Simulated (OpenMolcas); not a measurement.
```
&GATEWAY
Basis set
Cm.ANO-RCC-VDZP.
Cm1 0.0 0.0 0.0 Angstrom
End of basis
Basis set
Cl.ANO-RCC-VDZP.
L1 2.446000 0.000000 0.000000 Angstrom
L2 0.000000 2.446000 0.000000 Angstrom
L3 0.000000 0.000000 2.446000 Angstrom
End of basis
Basis set
Cs.EMB-AIMP.Seijo.0s.0s.ECP.Cs2ZrCl6.
PseudoCharge
* 4 symmetry-unique lattice sites within 7.6 angstrom
End of basis
Basis set
Cl.EMB-AIMP.Seijo.0s.0s.ECP.Cs2ZrCl6.
PseudoCharge
* 12 symmetry-unique lattice sites within 7.6 angstrom
End of basis
Basis set
Zr.EMB-AIMP.Seijo.0s.0s.ECP.Cs2ZrCl6.
PseudoCharge
* 6 symmetry-unique lattice sites within 7.6 angstrom
End of basis
Symmetry
XYZ
AngMom=0.0 0.0 0.0
AMFI
RICD
XField
1385 Angstrom 0
* Evjen-weighted lattice charges
&SEWARD
&RASSCF
FileOrb=start.orb
Symmetry=1
Spin=7
nActEl=6 0 0
Inactive=48 49
Ras2=0 7
CIRoot=7 7 1
SDav=7
CIMx=300
Iter=150 100
PrWF=0.3
OrbListing=Nothing
MaxOrb=0
LevShft=1.0
>>> COPY $Project.JobIph JOB001
&RASSCF
FileOrb=start.orb
Symmetry=1
Spin=5
nActEl=6 0 0
Inactive=48 49
Ras2=0 7
CIRoot=140 140 1
SDav=140
CIMx=300
Iter=150 100
PrWF=0.3
OrbListing=Nothing
MaxOrb=0
CIOnly
LevShft=1.0
>>> COPY $Project.JobIph JOB002
&RASSCF
FileOrb=start.orb
Symmetry=1
Spin=3
nActEl=6 0 0
Inactive=48 49
Ras2=0 7
CIRoot=162 162 1
SDav=588
CIMx=300
Iter=150 100
PrWF=0.3
OrbListing=Nothing
MaxOrb=0
CIOnly
LevShft=1.0
>>> COPY $Project.JobIph JOB003
&RASSCF
FileOrb=start.orb
Symmetry=1
Spin=1
nActEl=6 0 0
Inactive=48 49
Ras2=0 7
CIRoot=162 162 1
SDav=490
CIMx=300
Iter=150 100
PrWF=0.3
OrbListing=Nothing
MaxOrb=0
CIOnly
LevShft=1.0
>>> COPY $Project.JobIph JOB004
&RASSI
NrOfJobIphs=3 7 88 73
1 2 3 4 5 6 7
1 2 3 4 5 6 7 8 9 10 11 12 13 14 15 16 17 18 19 20 21 22 23 24 25 26 27
28 29 30 31 32 33 34 35 36 37 38 39 40 41 42 43 44 45 46 47 48 49 50 51
52 53 54 55 56 57 58 59 60 61 62 63 64 65 66 67 68 69 70 71 72 73 74 75
76 77 78 79 80 81 82 83 84 85 86 87 88
1 2 3 4 5 6 7 8 9 10 11 12 13 14 15 16 17 18 19 20 21 22 23 24 25 26 27
28 29 30 31 32 33 34 35 36 37 38 39 40 41 42 43 44 45 46 47 48 49 50 51
52 53 54 55 56 57 58 59 60 61 62 63 64 65 66 67 68 69 70 71 72 73
IphNames
JOB001
JOB002
JOB003
EJob
SpinOrbit
DIPRint=1.0
SOCoupling=1000.0
Subsets=2
Property=9
'ANGMOM' 1 'ANGMOM' 2 'ANGMOM' 3 'MLTPL  1' 1 'MLTPL  1' 2 'MLTPL  1' 3
'AMFI' 1 'AMFI' 2 'AMFI' 3
SOProperty=3
'ANGMOM' 1 'ANGMOM' 2 'ANGMOM' 3
```

Run as:
```bash
OMP_NUM_THREADS=1 MOLCAS_MEM=2457 MOLCAS_PROJECT=a pymolcas a.inp > a.log  # once for each step of the input, in one work folder
```

The calculation used state-averaged CASSCF, active space 6 electrons in the shell 5f, basis ANO-RCC-VDZP on all atoms, DKH2 scalar Hamiltonian, spin-orbit coupling by RASSI with atomic mean-field integrals (OpenMolcas). Powder susceptibility by Van Vleck's formula.

Cm⁴⁺ (5f⁶) as a dopant in Cs₂ZrCl₆, a cluster with its 6 nearest Cl⁻ at 2.446 Å (octahedron) embedded in model potentials and point charges; the geometry was set, not optimised. The cluster and the levels that result:

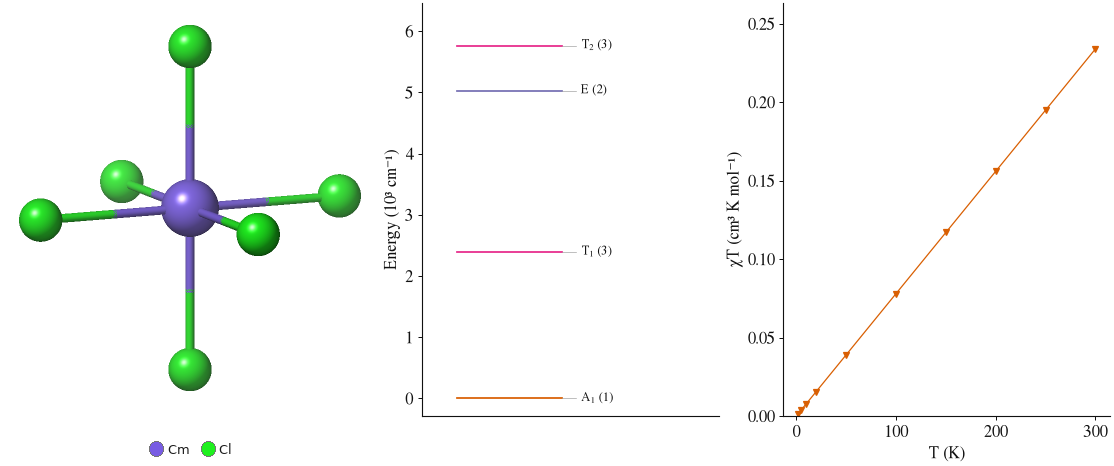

Labels give the representation in O, Td, D4 or D3 as the site allows (double group for half-integer spin) where it could be assigned and, in brackets, the degeneracy; spin-free states, where drawn, share the zero of the spin-orbit levels.

The ground level is A₁, non-degenerate, 58 % from states of spin multiplicity 7. The next level lies at 2,390 cm⁻¹ (T₁). χT is close to 0 cm³ K mol⁻¹ at 2 K and 0.234 at 300 K, an effective moment of 1.37 μB. The active orbitals hold 95 to 100 % metal character (Löwdin), and the Mulliken charge of the metal is +1.73.

Limits of the model: high states of lower spin cut, order of 5f levels may be wrong; covalent bonds, ligand orbitals missing from the active space; the geometry is set by hand, with no relaxation and no charge compensation; spin-free states above about 39,000 cm⁻¹ are left out of the spin-orbit step.

Cost: the OpenMolcas run behind this (15 atoms in its input) took 3 min of wall time on one thread of Arm Neoverse V2. The host was shared with other jobs, which can slow a run.
